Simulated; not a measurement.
**Geometry relaxation of Si₂C₃**

System: Si₂C₃ (R-3m, 5 atoms in the cell).
Method: DFT, PBE, paw_fr, spin-orbit coupling.

The structure was made by a generator, so it may or may not be a known phase. The run did not end well.

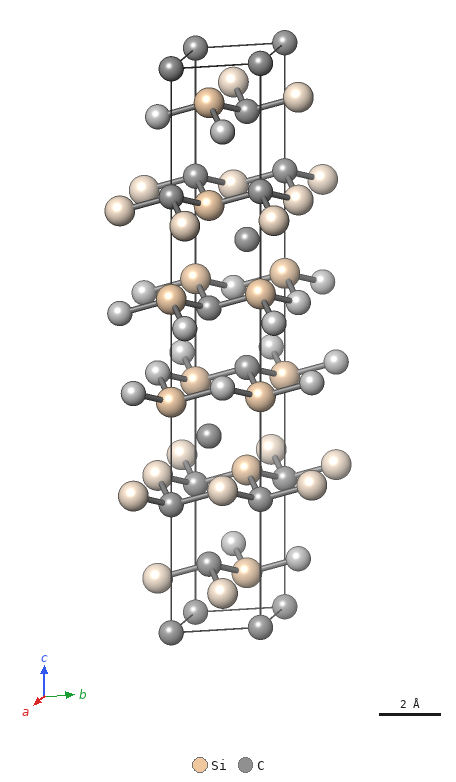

The structure as given in the input (ball-and-stick view of the cell 3 times as large as that of the calculation, set on its symmetry axes, seen slightly off an axis; neighbours outside the cell are drawn fainter). An atom can appear more than once, as a periodic image.

### Outcome

| quantity | value |
| --- | --- |
| outcome | stopped at the time limit |
| space group (tolerance 0.01 Å) | R-3m (166) |
| final cell | a = 6.633 Å, b = 6.633 Å, c = 6.633 Å, α = 26.57°, β = 26.57°, γ = 26.57° |
| hardware | 1 thread of AMD EPYC (Zen 3), 189 GiB of memory available, shared host |
| wall time | 6.8 min |
| peak memory | 0.74 GiB |

### Diagnosis

Settings chosen away from the usual ones: hamiltonian.pseudopotentials set to {"kind": "paw_fr"}; magnetization set to {"noncollinear": true, "spin_orbit": true}. The run was cut off by its time limit, so the output is incomplete.

### The input
```yaml
crystal:
  lattice:
    - [1.5250146695, 0.88046763, 6.3893750817]
    - [-1.5250146695, 0.88046763, 6.3893750817]
    - [0.0, -1.7609352599, 6.3893750817]
  atoms:
    - { symbol: Si, position: [0.4088784828, 0.4088784828, 0.4088784828] }
    - { symbol: Si, position: [0.5911215172, 0.5911215172, 0.5911215172] }
    - { symbol: C, position: [0.0, 0.0, 0.0] }
    - { symbol: C, position: [0.2270478024, 0.2270478024, 0.2270478024] }
    - { symbol: C, position: [0.7729521976, 0.7729521976, 0.7729521976] }
basis:
  ecutwfc: 420
kpoints:
  mp_grid: { grid: [12, 12, 12] }
hamiltonian:
  xc: pbe
  pseudopotentials: { kind: paw_fr }
scf:
  occupations: { method: gaussian, width: 0.1 }
output:
  forces: true
  eigenvalues: true
  stress: true
relax:
  adjacent_minimum: "off"
  f_tol: 0.01
  max_steps: 80
  cell: { stress_tol: 0.05 }
magnetization:
  noncollinear: true
  spin_orbit: true
```

Launch command:
```bash
dft run input.yaml --threads 1 --pin off --max-ram 2560MiB --backend cpu --events-out ev --progress --plain --runs-dir out
```

### Log
```
basis.fft_grid_basis auto: the FFT boxes are laid along the combinations [[1, 0, -1], [0, 1, -1], [0, 0, 1]] of the cell's own vectors, 3.050, 3.050 and 6.628 Å long. The dense box has 24×24×45 points. Along the cell's own vectors, as sized, it would have 45×45×45, 3.52 times as many. Of the 12 symmetry operations that the crystal satisfies within crystal.symmetry.tolerance (time reversal apart; of a slab, those that keep its plane) the dense box along the cell's own vectors carries 12, and the one as laid loses 8 of those. basis.fft_grid_basis: typed keeps the cell's own vectors: state it where this run's energies or levels are differenced outside the engine with another run's, or held beside a run that keeps those vectors.
Engine: dft, x86_64-unknown-linux-gnu
Pseudopotentials: kind: paw_fr
Pseudopotential: Si, paw_fr, valence charge 4, recommended cutoff 420 eV (normal), Si.paw#standard-fr
Pseudopotential: C, paw_fr, valence charge 4, recommended cutoff 420 eV (normal), C.paw#standard-fr
Functional definition: PBE
  parameter kappa = 0.804
  parameter beta = 0.06672455060314922
  exchange = pbe_x(kappa = kappa, mu = beta*pi^2/3)
  correlation = pbe_c(beta = beta)
non-collinear run that drives no moment, with spin-orbit: no starting moment large enough to seed its density (crystal.atoms[].spin), no starting occupations that ask for one, no magnetisation constraint and no magnetic field, so the semilocal B_xc is pinned to zero
Crystal: 5 atoms, lattice volume = 51.475 Å³
Basis set: ecut = 420 eV, 993 PW (Γ), FFT grids on a1−a3, a2−a3, a3, exchange–correlation on 48×48×90 points (8 copies of the dense FFT grid, shifted against one another)
Bands: 30, of which v1, the nominal top of the filled ones, is band 20 counted from 1 (19 counted from 0)
Symmetry: 12 space group operations + 12 with time reversal
Magnetic group: BNS 166.98 (UNI 1328), of the structure as read, at distance tolerance 3.7e-5 Å
k-points: 189 of 1728
Projection manifold: j_resolved (fully-relativistic pseudo-atomic orbitals)
Non-local potential: Si, projectors of the file, l = 0: 2, l = 1: 4, l = 2: 4
Non-local potential: C, projectors of the file, l = 0: 2, l = 1: 4, l = 2: 2
PAW form: soft (Blöchl's): semilocal exchange-correlation on the pseudo side does not see the compensation charge
PAW one-centre angular grid: Si, 110 points (default); XC on 64 Gauss nodes
PAW one-centre angular grid: C, 110 points (default); XC on 64 Gauss nodes
Initial density: superposition of atomic densities (chi_scale 0.1, normalization cell, long waves kept (reshape's long-wave potential 0.03 eV rms))
Initial wavefunctions: pseudopotential atomic-orbital guess
Functional: x = pbe(κ = 0.804, μ = 0.2195149727645171), c = pbe(β = 0.06672455060314922)
SCF iter   1: F=—  HF=-2019.230619 eV  |F-HF|=—  |Δ(HF+E_count)|=         —  Δρ=1.06e-1  dr2=7.50e0  dr2_m=0.00e0 (ungated)  ethr=3.10e-3  |M|=0.00e0 ∫|m|=0.00e0 μB  |m|>n=0.0e0 m-floor=0.0e0 τ_xc=0.0e0  β_m=0.30  ⟨swp⟩=6.5  Hψ=16541  notcnv=0  defer=98
preconditioner: auto → none  [metal: Δε(μ)=0.024 eV  Ē_g=10.305 eV  σ=0.100 eV  W_gap=0.13  n_scr=4 (ndim 8)  ℏωp=23.1 eV  f_vac=0.000  D(μ)=1.81/eV (n_scr^D=16)  sad-step TF]
SCF iter   2: F=—  HF=-2018.139059 eV  |F-HF|=—  |Δ(HF+E_count)|=    1.09e0  Δρ=6.81e-2  dr2=2.25e0  dr2_m=0.00e0 (ungated)  ethr=3.10e-3  |M|=0.00e0 ∫|m|=0.00e0 μB  |m|>n=0.0e0 m-floor=0.0e0 τ_xc=0.0e0  β_m=0.49  ⟨swp⟩=2.7  Hψ=5827  notcnv=0  defer=818
SCF iter   3: F=—  HF=-2018.326472 eV  |F-HF|=—  |Δ(HF+E_count)|=   1.87e-1  Δρ=6.30e-2  dr2=7.29e0  dr2_m=0.00e0 (ungated)  ethr=3.10e-3  |M|=0.00e0 ∫|m|=0.00e0 μB  |m|>n=0.0e0 m-floor=0.0e0 τ_xc=0.0e0  β_m=0.28  ⟨swp⟩=3.0  Hψ=5305  notcnv=0  defer=818  recentre
SCF iter   4: F=—  HF=-2017.508705 eV  |F-HF|=—  |Δ(HF+E_count)|=   8.18e-1  Δρ=1.95e-2  dr2=1.38e-1  dr2_m=0.00e0 (ungated)  ethr=3.10e-3  |M|=0.00e0 ∫|m|=0.00e0 μB  |m|>n=0.0e0 m-floor=0.0e0 τ_xc=0.0e0  β_m=0.41  ⟨swp⟩=3.3  Hψ=5676  notcnv=0  defer=814
SCF iter   5: F=—  HF=-2017.481352 eV  |F-HF|=—  |Δ(HF+E_count)|=   2.74e-2  Δρ=4.07e-3  dr2=1.12e-2  dr2_m=0.00e0 (ungated)  ethr=6.89e-4  |M|=0.00e0 ∫|m|=0.00e0 μB  |m|>n=0.0e0 m-floor=0.0e0 τ_xc=0.0e0  β_m=0.53  ⟨swp⟩=3.1  Hψ=4976  notcnv=0  defer=800
SCF iter   6: F=—  HF=-2017.481587 eV  |F-HF|=—  |Δ(HF+E_count)|=   2.35e-4  Δρ=1.05e-3  dr2=9.64e-4  dr2_m=0.00e0 (ungated)  ethr=5.61e-5  |M|=0.00e0 ∫|m|=0.00e0 μB  |m|>n=0.0e0 m-floor=0.0e0 τ_xc=0.0e0  β_m=0.60  ⟨swp⟩=2.0  Hψ=3592  notcnv=0  defer=798
SCF iter   7: F=—  HF=-2017.481565 eV  |F-HF|=—  |Δ(HF+E_count)|=   2.17e-5  Δρ=1.91e-4  dr2=2.77e-5  dr2_m=0.00e0 (ungated)  ethr=4.82e-6  |M|=0.00e0 ∫|m|=0.00e0 μB  |m|>n=0.0e0 m-floor=0.0e0 τ_xc=0.0e0  β_m=0.55  ⟨swp⟩=1.7  Hψ=3183  notcnv=0  defer=798
SCF iter   8: F=—  HF=-2017.481565 eV  |F-HF|=—  |Δ(HF+E_count)|=   5.18e-7  Δρ=6.62e-5  dr2=3.01e-6  dr2_m=0.00e0 (ungated)  ethr=1.38e-7  |M|=0.00e0 ∫|m|=0.00e0 μB  |m|>n=0.0e0 m-floor=0.0e0 τ_xc=0.0e0  β_m=0.66  ⟨swp⟩=2.4  Hψ=4162  notcnv=0  defer=798
SCF iter   9: F=—  HF=-2017.481565 eV  |F-HF|=—  |Δ(HF+E_count)|=   3.88e-7  Δρ=1.65e-5  dr2=1.53e-7  dr2_m=0.00e0 (ungated)  ethr=1.50e-8  |M|=0.00e0 ∫|m|=0.00e0 μB  |m|>n=0.0e0 m-floor=0.0e0 τ_xc=0.0e0  β_m=0.67  ⟨swp⟩=2.6  Hψ=4102  notcnv=0  defer=798
SCF iter  10: F=-2017.481565 eV  HF=-2017.481565 eV  |F-HF|=3.76e-8  |Δ(HF+E_count)|=   3.47e-8  Δρ=6.64e-6  dr2=4.65e-8  dr2_m=0.00e0 (ungated)  ethr=5.00e-10  |M|=0.00e0 ∫|m|=0.00e0 μB  |m|>n=0.0e0 m-floor=0.0e0 τ_xc=0.0e0  ⟨swp⟩=11.1  Hψ=13090  notcnv=0
SCF 1 converged in 10 iterations: F = -2017.481565 eV  dr2 = 4.65e-8
  greatest PAW one-centre occupation: 0.713 electrons in one spin orbital (limit 2), on the C atom at site 2 (counted from 0), in its partial waves of l = 0
relax step   1: F+E_penalty+E_count = -2017.48156530 eV  Δ(F+E_penalty+E_count) = +0.000e0 eV  max|allowed force component| = 7.154e-2 eV/Å  Δτ_max = 0.0000 Å  P = -0.121 GPa  Ω = 51.475 Å³  (10 SCF iters, dr2 threshold 1.00e-7 eV, accepted)
Crystal: 5 atoms, lattice volume = 51.373 Å³
Basis set: ecut = 420 eV, 981 PW (Γ), FFT grids on a1−a3, a2−a3, a3, exchange–correlation on 48×48×90 points (8 copies of the dense FFT grid, shifted against one another)
Projection manifold: j_resolved (fully-relativistic pseudo-atomic orbitals)
Initial density: handed on by an earlier stage of this run
Initial wavefunctions: those handed on with the density
iter 1 solved again at ethr=2.78e-5 eV; its pass at ethr=3.10e-3 eV (dr2=5.55e-3 eV) is discarded
SCF iter   1: F=—  HF=-2017.482773 eV  |F-HF|=—  |Δ(HF+E_count)|=         —  Δρ=2.43e-3  dr2=5.61e-3  dr2_m=0.00e0 (ungated)  ethr=2.78e-5  |M|=0.00e0 ∫|m|=0.00e0 μB  |m|>n=0.0e0 m-floor=0.0e0 τ_xc=0.0e0  β_m=0.30  ⟨swp⟩=1.6  Hψ=12457  notcnv=0
preconditioner: auto → none  [metal: Δε(μ)=0.006 eV  Ē_g=9.963 eV  σ=0.100 eV  W_gap=0.03  n_scr=4 (ndim 8)  ℏωp=23.2 eV  f_vac=0.000  D(μ)=2.49/eV (n_scr^D=30)]
SCF iter   2: F=—  HF=-2017.483546 eV  |F-HF|=—  |Δ(HF+E_count)|=   7.73e-4  Δρ=2.79e-3  dr2=1.36e-2  dr2_m=0.00e0 (ungated)  ethr=2.78e-5  |M|=0.00e0 ∫|m|=0.00e0 μB  |m|>n=0.0e0 m-floor=0.0e0 τ_xc=0.0e0  β_m=0.19  ⟨swp⟩=2.1  Hψ=3738  notcnv=0  recentre
SCF iter   3: F=—  HF=-2017.482179 eV  |F-HF|=—  |Δ(HF+E_count)|=   1.37e-3  Δρ=1.17e-3  dr2=4.20e-4  dr2_m=0.00e0 (ungated)  ethr=2.78e-5  |M|=0.00e0 ∫|m|=0.00e0 μB  |m|>n=0.0e0 m-floor=0.0e0 τ_xc=0.0e0  β_m=0.37  ⟨swp⟩=2.3  Hψ=3696  notcnv=0
SCF iter   4: F=—  HF=-2017.482136 eV  |F-HF|=—  |Δ(HF+E_count)|=   4.27e-5  Δρ=2.17e-4  dr2=1.24e-5  dr2_m=0.00e0 (ungated)  ethr=2.10e-6  |M|=0.00e0 ∫|m|=0.00e0 μB  |m|>n=0.0e0 m-floor=0.0e0 τ_xc=0.0e0  β_m=0.46  ⟨swp⟩=2.5  Hψ=4409  notcnv=0
SCF iter   5: F=—  HF=-2017.482135 eV  |F-HF|=—  |Δ(HF+E_count)|=   1.19e-6  Δρ=6.04e-5  dr2=8.29e-7  dr2_m=0.00e0 (ungated)  ethr=6.19e-8  |M|=0.00e0 ∫|m|=0.00e0 μB  |m|>n=0.0e0 m-floor=0.0e0 τ_xc=0.0e0  β_m=0.54  ⟨swp⟩=2.2  Hψ=4575  notcnv=0
SCF iter   6: F=-2017.482135 eV  HF=-2017.482135 eV  |F-HF|=5.22e-9  |Δ(HF+E_count)|=   2.47e-7  Δρ=1.45e-5  dr2=4.92e-8  dr2_m=0.00e0 (ungated)  ethr=1.60e-9  |M|=0.00e0 ∫|m|=0.00e0 μB  |m|>n=0.0e0 m-floor=0.0e0 τ_xc=0.0e0  ⟨swp⟩=5.8  Hψ=11602  notcnv=0
SCF 2 converged in 6 iterations: F = -2017.482135 eV  dr2 = 4.92e-8
relax step   2: F+E_penalty+E_count = -2017.48213484 eV  Δ(F+E_penalty+E_count) = -5.695e-4 eV  max|allowed force component| = 3.314e-2 eV/Å  Δτ_max = 0.0080 Å  P = -0.041 GPa  Ω = 51.373 Å³  energy of the carried Pulay correction = +1.951e-4 eV  (6 SCF iters, dr2 threshold 3.20e-7 eV, accepted)
Crystal: 5 atoms, lattice volume = 51.455 Å³
Projection manifold: j_resolved (fully-relativistic pseudo-atomic orbitals)
iter 1 solved again at ethr=7.54e-7 eV; its pass at ethr=3.10e-3 eV (dr2=1.51e-4 eV) is discarded
SCF iter   1: F=—  HF=-2017.482212 eV  |F-HF|=—  |Δ(HF+E_count)|=         —  Δρ=6.59e-4  dr2=1.47e-4  dr2_m=0.00e0 (ungated)  ethr=7.54e-7  |M|=0.00e0 ∫|m|=0.00e0 μB  |m|>n=0.0e0 m-floor=0.0e0 τ_xc=0.0e0  β_m=0.30  ⟨swp⟩=2.4  Hψ=13227  notcnv=0
preconditioner: auto → none  [metal: Δε(μ)=0.010 eV  Ē_g=9.959 eV  σ=0.100 eV  W_gap=0.06  n_scr=4 (ndim 8)  ℏωp=23.2 eV  f_vac=0.000  D(μ)=2.51/eV (n_scr^D=30)]
SCF iter   2: F=—  HF=-2017.482182 eV  |F-HF|=—  |Δ(HF+E_count)|=   3.05e-5  Δρ=3.81e-4  dr2=3.29e-5  dr2_m=0.00e0 (ungated)  ethr=7.34e-7  |M|=0.00e0 ∫|m|=0.00e0 μB  |m|>n=0.0e0 m-floor=0.0e0 τ_xc=0.0e0  β_m=0.39  ⟨swp⟩=2.0  Hψ=4285  notcnv=0
SCF iter   3: F=—  HF=-2017.482186 eV  |F-HF|=—  |Δ(HF+E_count)|=   4.85e-6  Δρ=2.53e-4  dr2=9.09e-5  dr2_m=0.00e0 (ungated)  ethr=1.65e-7  |M|=0.00e0 ∫|m|=0.00e0 μB  |m|>n=0.0e0 m-floor=0.0e0 τ_xc=0.0e0  β_m=0.29  ⟨swp⟩=2.1  Hψ=3900  notcnv=0  recentre
SCF iter   4: F=—  HF=-2017.482178 eV  |F-HF|=—  |Δ(HF+E_count)|=   8.66e-6  Δρ=1.47e-4  dr2=5.11e-6  dr2_m=0.00e0 (ungated)  ethr=1.65e-7  |M|=0.00e0 ∫|m|=0.00e0 μB  |m|>n=0.0e0 m-floor=0.0e0 τ_xc=0.0e0  β_m=0.37  ⟨swp⟩=2.3  Hψ=3656  notcnv=0
SCF iter   5: F=—  HF=-2017.482178 eV  |F-HF|=—  |Δ(HF+E_count)|=   5.08e-7  Δρ=2.02e-5  dr2=8.10e-8  dr2_m=0.00e0 (ungated)  ethr=2.55e-8  |M|=0.00e0 ∫|m|=0.00e0 μB  |m|>n=0.0e0 m-floor=0.0e0 τ_xc=0.0e0  β_m=0.56  ⟨swp⟩=2.1  Hψ=4248  notcnv=0
SCF iter   6: F=-2017.482178 eV  HF=-2017.482178 eV  |F-HF|=2.57e-9  |Δ(HF+E_count)|=   2.03e-8  Δρ=4.54e-6  dr2=7.51e-9  dr2_m=0.00e0 (ungated)  ethr=3.43e-10  |M|=0.00e0 ∫|m|=0.00e0 μB  |m|>n=0.0e0 m-floor=0.0e0 τ_xc=0.0e0  ⟨swp⟩=4.1  Hψ=8188  notcnv=0
SCF 3 converged in 6 iterations: F = -2017.482178 eV  dr2 = 7.51e-9
relax step   3: F+E_penalty+E_count = -2017.48217828 eV  Δ(F+E_penalty+E_count) = -4.344e-5 eV  max|allowed force component| = 3.599e-2 eV/Å  Δτ_max = 0.0032 Å  P = -0.018 GPa  Ω = 51.455 Å³  energy of the carried Pulay correction = +3.885e-5 eV  (6 SCF iters, dr2 threshold 6.86e-8 eV, accepted)
Crystal: 5 atoms, lattice volume = 51.965 Å³
Projection manifold: j_resolved (fully-relativistic pseudo-atomic orbitals)
iter 1 solved again at ethr=2.97e-5 eV; its pass at ethr=3.10e-3 eV (dr2=5.94e-3 eV) is discarded
SCF iter   1: F=—  HF=-2017.483194 eV  |F-HF|=—  |Δ(HF+E_count)|=         —  Δρ=3.86e-3  dr2=6.06e-3  dr2_m=0.00e0 (ungated)  ethr=2.97e-5  |M|=0.00e0 ∫|m|=0.00e0 μB  |m|>n=0.0e0 m-floor=0.0e0 τ_xc=0.0e0  β_m=0.30  ⟨swp⟩=2.1  Hψ=13732  notcnv=0
preconditioner: auto → none  [metal: Δε(μ)=0.007 eV  Ē_g=9.944 eV  σ=0.100 eV  W_gap=0.04  n_scr=4 (ndim 8)  ℏωp=23.0 eV  f_vac=0.000  D(μ)=2.45/eV (n_scr^D=30)]
SCF iter   2: F=—  HF=-2017.482476 eV  |F-HF|=—  |Δ(HF+E_count)|=   7.18e-4  Δρ=2.60e-3  dr2=4.70e-3  dr2_m=0.00e0 (ungated)  ethr=2.97e-5  |M|=0.00e0 ∫|m|=0.00e0 μB  |m|>n=0.0e0 m-floor=0.0e0 τ_xc=0.0e0  β_m=0.29  ⟨swp⟩=2.6  Hψ=4103  notcnv=0
SCF iter   3: F=—  HF=-2017.482339 eV  |F-HF|=—  |Δ(HF+E_count)|=   1.37e-4  Δρ=2.00e-3  dr2=3.50e-3  dr2_m=0.00e0 (ungated)  ethr=2.35e-5  |M|=0.00e0 ∫|m|=0.00e0 μB  |m|>n=0.0e0 m-floor=0.0e0 τ_xc=0.0e0  β_m=0.24  ⟨swp⟩=2.3  Hψ=3599  notcnv=0
SCF iter   4: F=—  HF=-2017.482034 eV  |F-HF|=—  |Δ(HF+E_count)|=   3.05e-4  Δρ=8.74e-4  dr2=1.18e-4  dr2_m=0.00e0 (ungated)  ethr=1.75e-5  |M|=0.00e0 ∫|m|=0.00e0 μB  |m|>n=0.0e0 m-floor=0.0e0 τ_xc=0.0e0  β_m=0.45  ⟨swp⟩=1.0  Hψ=2836  notcnv=0
SCF iter   5: F=—  HF=-2017.482066 eV  |F-HF|=—  |Δ(HF+E_count)|=   3.20e-5  Δρ=1.07e-4  dr2=2.02e-6  dr2_m=0.00e0 (ungated)  ethr=5.88e-7  |M|=0.00e0 ∫|m|=0.00e0 μB  |m|>n=0.0e0 m-floor=0.0e0 τ_xc=0.0e0  β_m=0.54  ⟨swp⟩=2.5  Hψ=4585  notcnv=0
SCF iter   6: F=—  HF=-2017.482068 eV  |F-HF|=—  |Δ(HF+E_count)|=   1.77e-6  Δρ=2.68e-5  dr2=1.73e-7  dr2_m=0.00e0 (ungated)  ethr=1.01e-8  |M|=0.00e0 ∫|m|=0.00e0 μB  |m|>n=0.0e0 m-floor=0.0e0 τ_xc=0.0e0  β_m=0.58  ⟨swp⟩=2.2  Hψ=4705  notcnv=0
```

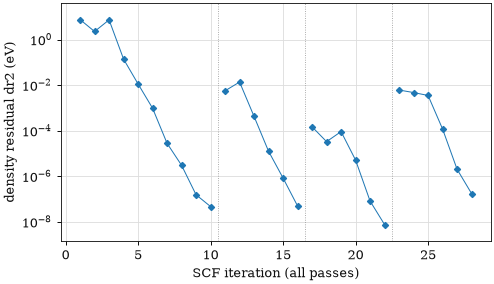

Convergence of the self-consistent field: density residual dr2 against the SCF iteration. Dotted lines part the SCF passes that the log prints in full.

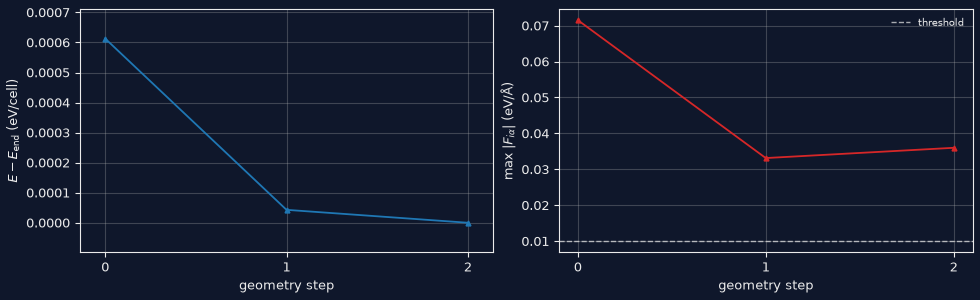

Progress of the relaxation, step by step (the first geometry is step 0 here and step 1 in the log). The run was cut off at its time limit before the relaxation converged, so the last structure is only a point on the way. The largest moves relative to the cell, 0.006 Å, are those of Si1 and Si2. Largest moves by element: Si 0.006 Å, C 0.005 Å. The space group stays R-3m (No. 166). After 2 geometry steps the energy has fallen by 0.6 meV per cell of the calculation. Largest force component: 0.072 eV/Å at the start, 0.036 eV/Å at the end. Pressure: −0.12 GPa at the start and −0.02 GPa at the end. (Atoms are counted from 1 in the order of the input.)

### Trajectory as extended XYZ (Å, eV, eV/Å), 3 frames, from step=1 to step=3
```
5
Lattice="1.5250 0.8805 6.3894 -1.5250 0.8805 6.3894 0.0000 -1.7609 6.3894" Properties=species:S:1:pos:R:3:forces:R:3 step=1 energy=-2017.48157 pressure_GPa=-0.12
Si    0.0000    0.0000    7.8374    0.0000   0.0000   0.0715
Si    0.0000    0.0000   11.3307    0.0000   0.0000  -0.0715
C     0.0000    0.0000    0.0000    0.0000   0.0000   0.0000
C     0.0000    0.0000    4.3521    0.0000   0.0000   0.0178
C     0.0000    0.0000   14.8160    0.0000   0.0000  -0.0178
5
Lattice="1.5241 0.8800 6.3841 -1.5241 0.8800 6.3841 0.0000 -1.7599 6.3841" Properties=species:S:1:pos:R:3:forces:R:3 step=2 energy=-2017.48213 pressure_GPa=-0.04
Si    0.0000    0.0000    7.8382    0.0000   0.0000   0.0319
Si    0.0000    0.0000   11.3141    0.0000   0.0000  -0.0319
C     0.0000    0.0000    0.0000    0.0000   0.0000   0.0000
C     0.0000    0.0000    4.3405    0.0000   0.0000   0.0331
C     0.0000    0.0000   14.8118    0.0000   0.0000  -0.0331
5
Lattice="1.5241 0.8799 6.3948 -1.5241 0.8799 6.3948 0.0000 -1.7598 6.3948" Properties=species:S:1:pos:R:3:forces:R:3 step=3 energy=-2017.48218 pressure_GPa=-0.02
Si    0.0000    0.0000    7.8506    0.0000   0.0000   0.0360
Si    0.0000    0.0000   11.3339    0.0000   0.0000  -0.0360
C     0.0000    0.0000    0.0000    0.0000   0.0000   0.0000
C     0.0000    0.0000    4.3510    0.0000   0.0000   0.0324
C     0.0000    0.0000   14.8335    0.0000   0.0000  -0.0324
```
